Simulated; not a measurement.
# Soft modes of ZrPbO₃

ZrPbO₃ in the cubic space group Pm3̄m, with a = 4.108 Å. Frequencies computed with LDA by linear response on a 4 × 4 × 4 mesh of wavevectors (a plane-wave cutoff of 420 eV and 12 × 12 × 12 k-points), at the computed lattice constants.

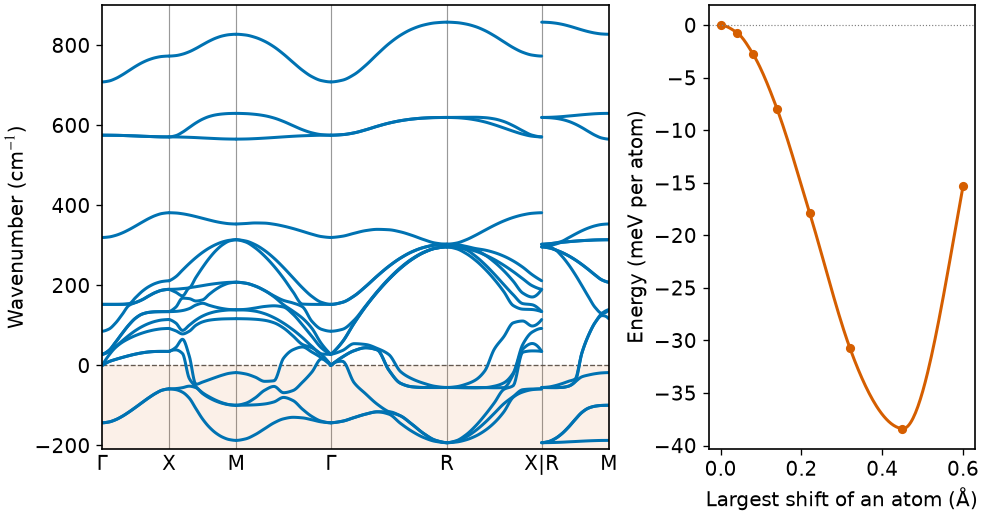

What lies below zero in the plot are imaginary frequencies. Six branches dip below zero; the softest mode has 193i cm⁻¹, at R. In the harmonic approximation the energy therefore falls when the atoms are displaced along that mode, so this structure of ZrPbO₃ isn't a minimum of the energy with LDA. In it O has 100 % of the kinetic energy. The right-hand panel shows the energy as the atoms are moved along this pattern in the fixed cell: it falls to −38.4 meV per atom at a shift of about 0.45 Å and then rises again, one side of a double well. Interpolated over the whole Brillouin zone, roughly 26 % of the modes are imaginary. Whether the structure survives at higher temperature isn't settled by this: that takes anharmonic calculations.

Cost of the run (DFPT phonons, LDA, ZrPbO3, 5 atoms, k-mesh 12×12×12, cutoff 420 eV, q-mesh 4×4×4): 40 min of wall time on 4 threads of Arm Neoverse V1, shared host.
